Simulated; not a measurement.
**SeH2 (H2Se): an energy map over bond length Se1–H2 and bond length Se1–H3**

A grid of calculations on SeH2 (H₂Se), to see where the energy is lowest and how it rises around there.

Computed with an electronic-structure code. Level: RKS wB97X-V/def2-TZVP.

## Step 1: The system as given

3 atoms, charge 0, spin multiplicity 1.

Atoms are counted from 1 here; the program's logs count them from 0.

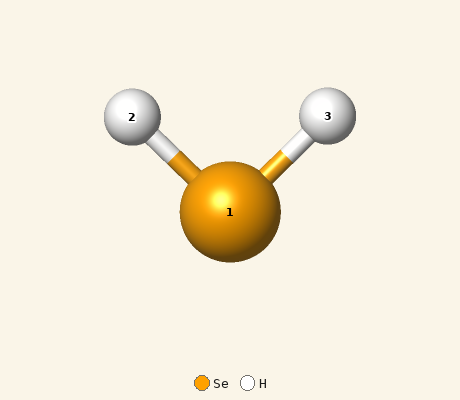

Start geometry, drawn with selenium orange, hydrogen white; atoms are numbered from 1 in the order of the file.

As a file:

```mol
H2Se
  3D, bonds by distance, orders not assigned

  3  2  0  0  0  0  0  0  0  0999 V2000
    0.0056   -0.0078   -0.6697 Se  0  0
    1.0252   -0.0170    0.3422 H   0  0
   -1.0308    0.0248    0.3275 H   0  0
  1  2  8  0
  1  3  8  0
M  END
```

## Step 2: The minimum at this level

Input file input.yaml:

```yaml
crystal:
  periodic: [false, false, false]
  atoms:
    - { symbol: Se, position_ang: [0.00561, -0.0078, -0.66967] }
    - { symbol: H, position_ang: [1.02516, -0.01696, 0.34216] }
    - { symbol: H, position_ang: [-1.03077, 0.02476, 0.32751] }
basis:
  gaussian: { orbitals: def2-TZVP }
hamiltonian:
  xc: { name: wB97X-V }
output:
  forces: true
relax:
  f_tol: 0.003
  max_steps: 120
```

Launch:

```console
$ dft run input.yaml --threads 1 --pin off --max-ram 2560MiB --backend cpu --events-out ev --progress --plain --runs-dir out
```

The program printed:

```text
Warning: RAYON_NUM_THREADS=1 ignored (pool sized by the plan → 1); use --threads N
The last accepted step is kept in <dir> (removed where the run ends without a failure and the disk answers)
Engine: dft, aarch64-unknown-linux-gnu
Functional definition: wB97X-V
  parameter omega = 0.3/bohr
  parameter cx = 0.167
  parameter cx1 = 0.603
  parameter cx2 = 1.194
  parameter css0 = 0.556
  parameter css1 = -0.257
  parameter cos0 = 1.219
  parameter cos1 = -1.850
  parameter b = 6.0
  parameter c = 0.01
  exchange = spin_sum(e_x_unif_sr(omega)*poly(b97_u_x, 1 - cx, cx1, cx2)) + cx*exact_x_sr(omega) + exact_x_lr(omega)
  correlation = spin_sum(e_c_pw_same_spin*poly(b97_u_same, css0, css1))
      + integral(e_c_pw_opposite_spin*poly(b97_u_opposite, cos0, cos1)) + vv10(b, c)
497 factors; their error is unknown
115 factors; integrals over basis functions are off by at most 1.3e-5 eV
mean field evaluation 1: about -65375.5280 eV, gradient 8.8e0 eV
mean field evaluation 2: about -65375.7587 eV, gradient 3.2e0 eV
mean field evaluation 4: about -65375.7870 eV, gradient 3.0e-1 eV
mean field evaluation 8: about -65376.0598 eV, gradient 7.1e-3 eV
mean field -65376.05981042 eV, -2402.5258845479 hartree, gradient 3.2e-5 eV, S^2 0.000000; 0 other end points of the search recorded, 0 dependent functions left out
the calculation of the forces begins
reference -65376.05980918 eV, -2402.5258845025 hartree; 18, 18 occupied and 42, 42 virtual orbitals, 497 factors
relax step   1: F+E_penalty+E_count = -65376.05981042 eV  Δ(F+E_penalty+E_count) = +0.000e0 eV  max|allowed force component| = 8.012e-1 eV/Å  Δτ_max = 0.0000 Å  (25 SCF iters, accepted)
these checks for a lower state are left out or cut short: starts, cluster_reference, orbital_swaps, neighbouring_geometries, increment
497 factors; their error is unknown
115 factors; integrals over basis functions are off by at most 1.3e-5 eV
mean field evaluation 16: about -65375.8016 eV, gradient 2.5e-3 eV
mean field -65376.07414814 eV, -2402.5264114493 hartree, gradient 1.0e-5 eV, S^2 0.000000; 0 other end points of the search recorded, 0 dependent functions left out
the calculation of the forces begins
reference -65376.07414690 eV, -2402.5264114038 hartree; 18, 18 occupied and 42, 42 virtual orbitals, 497 factors
relax step   2: F+E_penalty+E_count = -65376.07414814 eV  Δ(F+E_penalty+E_count) = -1.434e-2 eV  max|allowed force component| = 1.806e-1 eV/Å  Δτ_max = 0.0230 Å  (31 SCF iters, accepted)
these checks for a lower state are left out or cut short: starts, cluster_reference, orbital_swaps, neighbouring_geometries, increment
497 factors; their error is unknown
115 factors; integrals over basis functions are off by at most 1.3e-5 eV
mean field -65376.07474638 eV, -2402.5264334343 hartree, gradient 1.0e-5 eV, S^2 0.000000; 0 other end points of the search recorded, 0 dependent functions left out
the calculation of the forces begins
reference -65376.07474514 eV, -2402.5264333887 hartree; 18, 18 occupied and 42, 42 virtual orbitals, 497 factors
relax step   3: F+E_penalty+E_count = -65376.07474638 eV  Δ(F+E_penalty+E_count) = -5.982e-4 eV  max|allowed force component| = 3.141e-2 eV/Å  Δτ_max = 0.0075 Å  (31 SCF iters, accepted)
these checks for a lower state are left out or cut short: starts, cluster_reference, orbital_swaps, neighbouring_geometries, increment
497 factors; their error is unknown
115 factors; integrals over basis functions are off by at most 1.3e-5 eV
mean field evaluation 32: about -65375.8022 eV, gradient 8.8e-5 eV
mean field -65376.07480619 eV, -2402.5264356323 hartree, gradient 1.0e-5 eV, S^2 0.000000; 0 other end points of the search recorded, 0 dependent functions left out
the calculation of the forces begins
reference -65376.07480495 eV, -2402.5264355868 hartree; 18, 18 occupied and 42, 42 virtual orbitals, 497 factors
relax step   4: F+E_penalty+E_count = -65376.07480619 eV  Δ(F+E_penalty+E_count) = -5.981e-5 eV  max|allowed force component| = 9.018e-4 eV/Å  Δτ_max = 0.0026 Å  (31 SCF iters, accepted)
497 factors; their error is unknown
115 factors; integrals over basis functions are off by at most 1.3e-5 eV
mean field -65376.07480619 eV, -2402.5264356323 hartree, gradient 1.0e-5 eV, S^2 0.000000; 1 other end points of the search recorded, 0 dependent functions left out
the calculation of the forces begins
reference -65376.07480495 eV, -2402.5264355868 hartree; 18, 18 occupied and 42, 42 virtual orbitals, 497 factors
Total energy: -65376.07480495 eV, -2402.5264355868 hartree
Atom 0 at     0.004925    -0.007896    -0.679223 Å, force    -0.000004     0.000006     0.000504 eV/Å
Atom 1 at     1.046388    -0.017332     0.347464 Å, force    -0.000898     0.000015    -0.000258 eV/Å
Atom 2 at    -1.051313     0.025227     0.331759 Å, force     0.000902    -0.000021    -0.000245 eV/Å
Dipole moment:    -0.001210     0.001940     0.166870 e Å
```

It took 11 s on 1 thread of Arm Neoverse V2, shared host; peak memory 0.12 GiB.

The steps of the relaxation:

| step | energy from step 1 (eV) | largest force component (eV/Å) |
| --- | --- | --- |
| 1 | 0.0000 | 0.8012 |
| 2 | -0.0143 | 0.1806 |
| 3 | -0.0149 | 0.0314 |
| 4 | -0.0150 | 0.0009 |

Close pairs (by a distance rule), those that changed most:

| bond | before (Å) | after (Å) | change (Å) |
| --- | --- | --- | --- |
| Se1–H2 | 1.436 | 1.462 | +0.026 |
| Se1–H3 | 1.439 | 1.462 | +0.024 |

## Step 3: Plan of the scan

The axes are (1) bond length Se1–H2: 15 values from 1.287 to 1.828 Å; (2) bond length Se1–H3: 15 values from 1.258 to 2.047 Å.

Nothing else is relaxed (all other coordinates rigid). Energies count from the relaxed molecule at the same level.

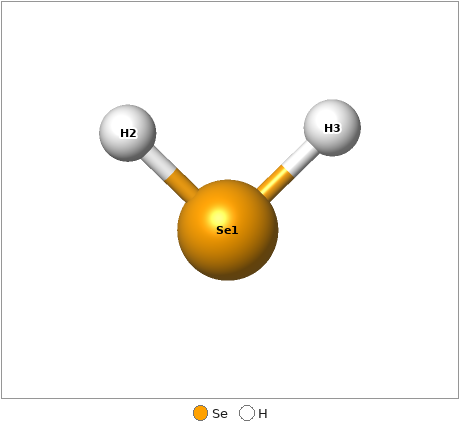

The geometry at bond length Se1–H2 = 1.480 Å, bond length Se1–H3 = 1.540 Å.

Below, 2 of the grid's runs; all are launched alike.

## Step 4: Grid point bond length Se1–H2 = 1.480 Å, bond length Se1–H3 = 1.483 Å

Input file input.yaml:

```yaml
crystal:
  periodic: [false, false, false]
  atoms:
    - { symbol: Se, position_ang: [0.004925, -0.007896, -0.679223] }
    - { symbol: H, position_ang: [1.058871, -0.017445, 0.35977] }
    - { symbol: H, position_ang: [-1.066139, 0.025692, 0.345951] }
basis:
  gaussian: { orbitals: def2-TZVP }
hamiltonian:
  xc: { name: wB97X-V }
output:
  forces: true
```

Launch:

```console
$ dft run input.yaml --threads 1 --pin off --max-ram 2560MiB --backend cpu --events-out ev --progress --plain --runs-dir out
```

The program printed:

```text
Warning: RAYON_NUM_THREADS=1 ignored (pool sized by the plan → 1); use --threads N
[... 14 set-up lines as earlier in the session ...]
      + integral(e_c_pw_opposite_spin*poly(b97_u_opposite, cos0, cos1)) + vv10(b, c)
497 factors; their error is unknown
102 factors; integrals over basis functions are off by at most 7.5e-5 eV
mean field evaluation 1: about -65375.5237 eV, gradient 8.9e0 eV
mean field evaluation 2: about -65375.7627 eV, gradient 3.3e0 eV
mean field evaluation 4: about -65375.7938 eV, gradient 3.5e-1 eV
mean field evaluation 8: about -65376.0667 eV, gradient 7.1e-3 eV
mean field -65376.06670131 eV, -2402.5261377835 hartree, gradient 3.4e-5 eV, S^2 0.000000; 0 other end points of the search recorded, 0 dependent functions left out
the calculation of the forces begins
reference -65376.06670007 eV, -2402.5261377378 hartree; 18, 18 occupied and 42, 42 virtual orbitals, 497 factors
Total energy: -65376.06670007 eV, -2402.5261377378 hartree
Atom 0 at     0.004925    -0.007896    -0.679223 Å, force    -0.049343     0.007493     0.565272 eV/Å
Atom 1 at     1.058871    -0.017445     0.359770 Å, force    -0.280887     0.002705    -0.262935 eV/Å
Atom 2 at    -1.066139     0.025692     0.345951 Å, force     0.330230    -0.010198    -0.302337 eV/Å
Dipole moment:    -0.000960     0.001904     0.164188 e Å
```

It took 2.1 s on 1 thread of Arm Neoverse V2, shared host; peak memory 0.11 GiB.

That is 0.19 kcal/mol from the zero.

## Step 5: Point bond length Se1–H2 = 1.480 Å, bond length Se1–H3 = 1.540 Å

Changes to input.yaml since step 4:

```diff
@@ -5,3 +5,3 @@
     - { symbol: H, position_ang: [1.058871, -0.017445, 0.35977] }
-    - { symbol: H, position_ang: [-1.066139, 0.025692, 0.345951] }
+    - { symbol: H, position_ang: [-1.107306, 0.026983, 0.385354] }
 basis:
```

Launch:

```console
$ dft run input.yaml --threads 1 --pin off --max-ram 2560MiB --backend cpu --events-out ev --progress --plain --runs-dir out
```

The program printed:

```text
Warning: RAYON_NUM_THREADS=1 ignored (pool sized by the plan → 1); use --threads N
[... 14 set-up lines as earlier in the session ...]
      + integral(e_c_pw_opposite_spin*poly(b97_u_opposite, cos0, cos1)) + vv10(b, c)
497 factors; their error is unknown
102 factors; integrals over basis functions are off by at most 7.6e-5 eV
mean field evaluation 1: about -65375.4591 eV, gradient 9.0e0 eV
mean field evaluation 2: about -65375.7035 eV, gradient 3.4e0 eV
mean field evaluation 4: about -65375.7374 eV, gradient 4.0e-1 eV
mean field evaluation 8: about -65376.0103 eV, gradient 6.7e-3 eV
mean field -65376.01026844 eV, -2402.5240639139 hartree, gradient 5.1e-5 eV, S^2 0.000000; 0 other end points of the search recorded, 0 dependent functions left out
the calculation of the forces begins
reference -65376.01026720 eV, -2402.5240638682 hartree; 18, 18 occupied and 42, 42 virtual orbitals, 497 factors
Total energy: -65376.01026720 eV, -2402.5240638682 hartree
Atom 0 at     0.004925    -0.007896    -0.679223 Å, force    -0.800830     0.030778     1.260070 eV/Å
Atom 1 at     1.058871    -0.017445     0.359770 Å, force    -0.286443     0.002966    -0.250033 eV/Å
Atom 2 at    -1.107306     0.026983     0.385354 Å, force     1.087272    -0.033745    -1.010037 eV/Å
Dipole moment:     0.003572     0.001765     0.160149 e Å
```

Run time: 2 s. Hardware: 1 thread of Arm Neoverse V2, shared host; peak memory 0.11 GiB.

On the map this point reads 1.5 kcal/mol.

## Step 6: All points together

225 points were computed. Energies in kcal/mol, from the relaxed molecule at the same level:

| bond length Se1–H3 (Å) ↓, bond length Se1–H2 (Å) → | 1.287 | 1.326 | 1.364 | 1.403 | 1.442 | 1.480 | 1.519 | 1.558 | 1.596 | 1.635 | 1.673 | 1.712 | 1.751 | 1.789 | 1.828 |
| --- | --- | --- | --- | --- | --- | --- | --- | --- | --- | --- | --- | --- | --- | --- | --- |
| 2.047 | 52.0 | 47.2 | 44.0 | 42.0 | 41.0 | 40.9 | 41.6 | 42.9 | 44.6 | 46.8 | 49.2 | 52.0 | 55.1 | 58.2 | 61.5 |
| 1.991 | 46.8 | 42.0 | 38.8 | 36.8 | 35.9 | 35.8 | 36.4 | 37.7 | 39.4 | 41.6 | 44.1 | 46.9 | 49.9 | 53.0 | 56.4 |
| 1.935 | 41.7 | 36.9 | 33.7 | 31.7 | 30.7 | 30.6 | 31.3 | 32.6 | 34.3 | 36.5 | 39.0 | 41.8 | 44.8 | 47.9 | 51.2 |
| 1.878 | 36.5 | 31.7 | 28.5 | 26.5 | 25.5 | 25.5 | 26.1 | 27.4 | 29.1 | 31.3 | 33.8 | 36.6 | 39.6 | 42.8 | 46.1 |
| 1.822 | 31.5 | 26.7 | 23.5 | 21.5 | 20.6 | 20.5 | 21.2 | 22.4 | 24.2 | 26.4 | 28.9 | 31.7 | 34.7 | 37.8 | 41.2 |
| 1.765 | 26.6 | 21.9 | 18.7 | 16.7 | 15.7 | 15.7 | 16.3 | 17.6 | 19.4 | 21.6 | 24.0 | 26.9 | 29.9 | 33.0 | 36.4 |
| 1.709 | 22.2 | 17.4 | 14.2 | 12.2 | 11.3 | 11.2 | 11.9 | 13.2 | 15.0 | 17.2 | 19.6 | 22.5 | 25.5 | 28.6 | 32.0 |
| 1.653 | 18.2 | 13.4 | 10.3 | 8.3 | 7.3 | 7.3 | 8.0 | 9.3 | 11.0 | 13.2 | 15.7 | 18.5 | 21.6 | 24.7 | 28.0 |
| 1.596 | 14.8 | 10.1 | 6.9 | 4.9 | 4.0 | 3.9 | 4.6 | 5.9 | 7.7 | 9.9 | 12.4 | 15.2 | 18.2 | 21.4 | 24.7 |
| 1.540 | 12.3 | 7.6 | 4.4 | 2.4 | 1.5 | 1.5 | 2.2 | 3.5 | 5.2 | 7.5 | 9.9 | 12.8 | 15.8 | 19.0 | 22.3 |
| 1.483 | 11.0 | 6.3 | 3.1 | 1.1 | 0.2 | 0.2 | 0.9 | 2.2 | 4.0 | 6.2 | 8.7 | 11.5 | 14.6 | 17.7 | 21.0 |
| 1.427 | 11.2 | 6.5 | 3.4 | 1.4 | 0.5 | 0.4 | 1.1 | 2.4 | 4.2 | 6.4 | 8.9 | 11.8 | 14.8 | 18.0 | 21.3 |
| 1.371 | 13.4 | 8.7 | 5.6 | 3.6 | 2.7 | 2.6 | 3.4 | 4.7 | 6.4 | 8.7 | 11.2 | 14.0 | 17.1 | 20.2 | 23.6 |
| 1.314 | 18.3 | 13.6 | 10.4 | 8.5 | 7.6 | 7.5 | 8.2 | 9.6 | 11.3 | 13.6 | 16.1 | 18.9 | 22.0 | 25.2 | 28.5 |
| 1.258 | 26.4 | 21.7 | 18.5 | 16.6 | 15.7 | 15.7 | 16.4 | 17.7 | 19.5 | 21.7 | 24.3 | 27.1 | 30.2 | 33.3 | 36.7 |

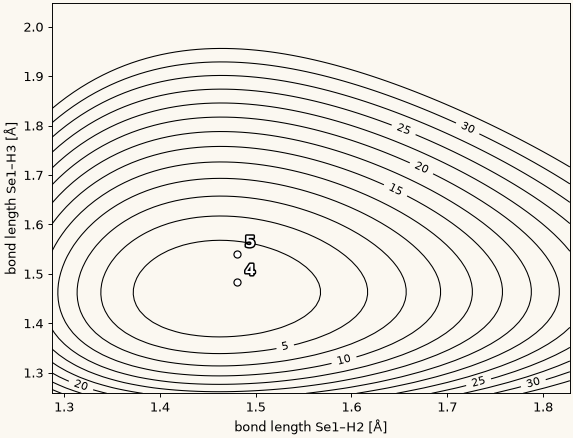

The map; numbers mark the steps of this session that print a point's run. The picture shows contour lines labelled in kcal/mol. Between grid points the surface is interpolated.

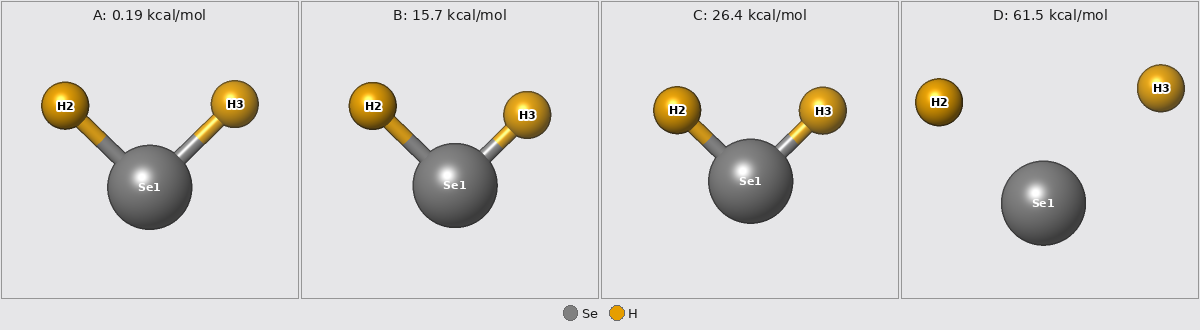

Structures on the grid, at one scale: A at bond length Se1–H2 = 1.480 Å, bond length Se1–H3 = 1.483 Å; B at bond length Se1–H2 = 1.442 Å, bond length Se1–H3 = 1.258 Å; C at bond length Se1–H2 = 1.287 Å, bond length Se1–H3 = 1.258 Å; D at bond length Se1–H2 = 1.828 Å, bond length Se1–H3 = 2.047 Å.

The dipole moment (D) at each point:

| bond length Se1–H3 (Å) ↓, bond length Se1–H2 (Å) → | 1.287 | 1.326 | 1.364 | 1.403 | 1.442 | 1.480 | 1.519 | 1.558 | 1.596 | 1.635 | 1.673 | 1.712 | 1.751 | 1.789 | 1.828 |
| --- | --- | --- | --- | --- | --- | --- | --- | --- | --- | --- | --- | --- | --- | --- | --- |
| 2.047 | 0.73 | 0.71 | 0.69 | 0.67 | 0.65 | 0.63 | 0.62 | 0.60 | 0.58 | 0.56 | 0.54 | 0.53 | 0.51 | 0.49 | 0.47 |
| 1.991 | 0.74 | 0.72 | 0.70 | 0.68 | 0.66 | 0.64 | 0.63 | 0.61 | 0.59 | 0.57 | 0.56 | 0.54 | 0.52 | 0.50 | 0.49 |
| 1.935 | 0.75 | 0.73 | 0.71 | 0.69 | 0.67 | 0.66 | 0.64 | 0.62 | 0.60 | 0.59 | 0.57 | 0.55 | 0.53 | 0.52 | 0.50 |
| 1.878 | 0.76 | 0.74 | 0.72 | 0.70 | 0.69 | 0.67 | 0.65 | 0.63 | 0.62 | 0.60 | 0.58 | 0.57 | 0.55 | 0.54 | 0.52 |
| 1.822 | 0.77 | 0.75 | 0.73 | 0.72 | 0.70 | 0.68 | 0.67 | 0.65 | 0.63 | 0.62 | 0.60 | 0.59 | 0.57 | 0.56 | 0.54 |
| 1.765 | 0.78 | 0.77 | 0.75 | 0.73 | 0.71 | 0.70 | 0.68 | 0.67 | 0.65 | 0.63 | 0.62 | 0.60 | 0.59 | 0.58 | 0.56 |
| 1.709 | 0.80 | 0.78 | 0.76 | 0.75 | 0.73 | 0.72 | 0.70 | 0.68 | 0.67 | 0.65 | 0.64 | 0.62 | 0.61 | 0.60 | 0.58 |
| 1.653 | 0.81 | 0.79 | 0.78 | 0.76 | 0.75 | 0.73 | 0.72 | 0.70 | 0.69 | 0.67 | 0.66 | 0.65 | 0.63 | 0.62 | 0.61 |
| 1.596 | 0.83 | 0.81 | 0.80 | 0.78 | 0.77 | 0.75 | 0.74 | 0.72 | 0.71 | 0.69 | 0.68 | 0.67 | 0.65 | 0.64 | 0.63 |
| 1.540 | 0.84 | 0.83 | 0.81 | 0.80 | 0.78 | 0.77 | 0.76 | 0.74 | 0.73 | 0.72 | 0.70 | 0.69 | 0.68 | 0.67 | 0.66 |
| 1.483 | 0.86 | 0.84 | 0.83 | 0.82 | 0.80 | 0.79 | 0.78 | 0.76 | 0.75 | 0.74 | 0.73 | 0.71 | 0.70 | 0.69 | 0.68 |
| 1.427 | 0.87 | 0.86 | 0.85 | 0.83 | 0.82 | 0.81 | 0.80 | 0.78 | 0.77 | 0.76 | 0.75 | 0.74 | 0.73 | 0.71 | 0.70 |
| 1.371 | 0.89 | 0.88 | 0.86 | 0.85 | 0.84 | 0.83 | 0.82 | 0.80 | 0.79 | 0.78 | 0.77 | 0.76 | 0.75 | 0.74 | 0.73 |
| 1.314 | 0.90 | 0.89 | 0.88 | 0.87 | 0.86 | 0.85 | 0.84 | 0.83 | 0.81 | 0.80 | 0.79 | 0.78 | 0.77 | 0.76 | 0.76 |
| 1.258 | 0.92 | 0.91 | 0.90 | 0.89 | 0.88 | 0.87 | 0.86 | 0.85 | 0.84 | 0.83 | 0.82 | 0.81 | 0.80 | 0.79 | 0.78 |

On the same grid, largest force on an atom (eV/Å):

| bond length Se1–H3 (Å) ↓, bond length Se1–H2 (Å) → | 1.287 | 1.326 | 1.364 | 1.403 | 1.442 | 1.480 | 1.519 | 1.558 | 1.596 | 1.635 | 1.673 | 1.712 | 1.751 | 1.789 | 1.828 |
| --- | --- | --- | --- | --- | --- | --- | --- | --- | --- | --- | --- | --- | --- | --- | --- |
| 2.047 | 7.5 | 6.0 | 5.0 | 4.3 | 4.0 | 4.0 | 4.0 | 4.2 | 4.4 | 4.6 | 4.8 | 5.0 | 5.1 | 5.2 | 5.3 |
| 1.991 | 7.6 | 6.0 | 5.0 | 4.3 | 4.0 | 4.0 | 4.0 | 4.2 | 4.4 | 4.6 | 4.8 | 5.0 | 5.1 | 5.2 | 5.3 |
| 1.935 | 7.5 | 6.0 | 5.0 | 4.3 | 4.0 | 4.0 | 4.0 | 4.2 | 4.4 | 4.6 | 4.8 | 5.0 | 5.1 | 5.2 | 5.3 |
| 1.878 | 7.5 | 6.0 | 4.9 | 4.2 | 3.9 | 3.9 | 3.9 | 4.1 | 4.3 | 4.5 | 4.7 | 4.9 | 5.0 | 5.2 | 5.2 |
| 1.822 | 7.4 | 5.9 | 4.8 | 4.1 | 3.8 | 3.8 | 3.8 | 4.0 | 4.2 | 4.4 | 4.6 | 4.8 | 4.9 | 5.1 | 5.1 |
| 1.765 | 7.3 | 5.8 | 4.7 | 3.9 | 3.6 | 3.6 | 3.6 | 3.8 | 4.1 | 4.3 | 4.5 | 4.7 | 4.8 | 4.9 | 5.0 |
| 1.709 | 7.1 | 5.6 | 4.4 | 3.7 | 3.3 | 3.3 | 3.3 | 3.6 | 3.8 | 4.1 | 4.3 | 4.4 | 4.6 | 4.7 | 4.8 |
| 1.653 | 6.9 | 5.3 | 4.1 | 3.3 | 2.9 | 2.8 | 3.0 | 3.2 | 3.5 | 3.7 | 4.0 | 4.2 | 4.3 | 4.5 | 4.6 |
| 1.596 | 6.7 | 5.0 | 3.7 | 2.8 | 2.3 | 2.3 | 2.4 | 2.7 | 3.1 | 3.4 | 3.6 | 3.8 | 4.0 | 4.1 | 4.2 |
| 1.540 | 6.4 | 4.7 | 3.3 | 2.2 | 1.6 | 1.5 | 1.8 | 2.2 | 2.6 | 2.9 | 3.2 | 3.5 | 3.7 | 3.8 | 3.9 |
| 1.483 | 6.2 | 4.4 | 2.9 | 1.6 | 0.7 | 0.6 | 1.2 | 1.8 | 2.3 | 2.7 | 3.0 | 3.3 | 3.5 | 3.7 | 3.8 |
| 1.427 | 6.2 | 4.4 | 2.9 | 1.7 | 1.0 | 1.0 | 1.5 | 2.0 | 2.4 | 2.8 | 3.1 | 3.4 | 3.6 | 3.8 | 3.9 |
| 1.371 | 6.5 | 4.9 | 3.7 | 2.9 | 2.6 | 2.6 | 2.9 | 3.2 | 3.5 | 3.8 | 4.1 | 4.3 | 4.4 | 4.6 | 4.7 |
| 1.314 | 7.6 | 6.3 | 5.5 | 5.0 | 4.9 | 4.9 | 5.1 | 5.3 | 5.5 | 5.7 | 5.9 | 6.0 | 6.1 | 6.2 | 6.3 |
| 1.258 | 9.6 | 8.6 | 8.1 | 7.8 | 7.8 | 7.8 | 7.9 | 8.1 | 8.2 | 8.4 | 8.5 | 8.6 | 8.7 | 8.8 | 8.9 |

## Step 7: Outcome

```
                       quantity                                                                                                                                                               value
                   lowest point                                                                                           bond length Se1–H2 = 1.480 Å, bond length Se1–H3 = 1.483 Å, 0.19 kcal/mol
         highest computed point                                                                          bond length Se1–H2 = 1.828 Å, bond length Se1–H3 = 2.047 Å, 61.3 kcal/mol above the lowest
              dipole moment (D)  0.47 at bond length Se1–H2 = 1.828 Å, bond length Se1–H3 = 2.047 Å to 0.92 at bond length Se1–H2 = 1.287 Å, bond length Se1–H3 = 1.258 Å; 0.79 at the lowest point
largest force on an atom (eV/Å)     0.6 at bond length Se1–H2 = 1.480 Å, bond length Se1–H3 = 1.483 Å to 9.6 at bond length Se1–H2 = 1.287 Å, bond length Se1–H3 = 1.258 Å; 0.6 at the lowest point
        time for the whole task                                                                                                                                    7.8 min on 1 thread, shared host
```

In words: The lowest computed point is at bond length Se1–H2 = 1.480 Å, bond length Se1–H3 = 1.483 Å, 0.19 kcal/mol from the relaxed molecule at the same level. No other kind of well shows on this grid. The highest computed point, bond length Se1–H2 = 1.828 Å, bond length Se1–H3 = 2.047 Å, lies 61.3 kcal/mol above the lowest. Round the minimum the two coordinates are nearly uncoupled.
